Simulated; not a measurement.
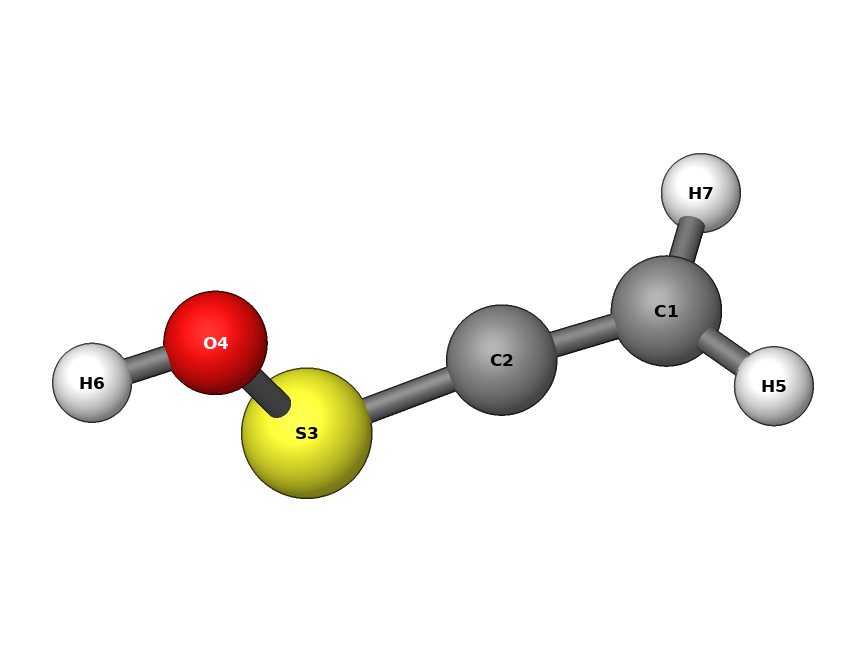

The questions are on Mulliken charges. Charge +1, singlet. Computed geometry: PBE0-D4/def2-TZVP optimisation. No frequency run is at hand to confirm it as a minimum. Method: RKS PBE0-D4/def2-TZVP.

Give the Mulliken charges atom by atom.

```json
{"atom": "C1", "value (e)": "−0.06"}
{"atom": "C2", "value (e)": "0.04"}
{"atom": "S3", "value (e)": "0.45"}
{"atom": "O4", "value (e)": "−0.31"}
{"atom": "H5", "value (e)": "0.25"}
{"atom": "H6", "value (e)": "0.38"}
{"atom": "H7", "value (e)": "0.25"}
```

Mulliken values depend strongly on the basis set and can even reverse the polarity of a bond.

The PBE0-D4/def2-TZVP run behind this (7 atoms in its input) took 62 s of wall time on 2 threads of Intel Xeon Platinum 8175M. The host was shared with other jobs. The program was a development build.
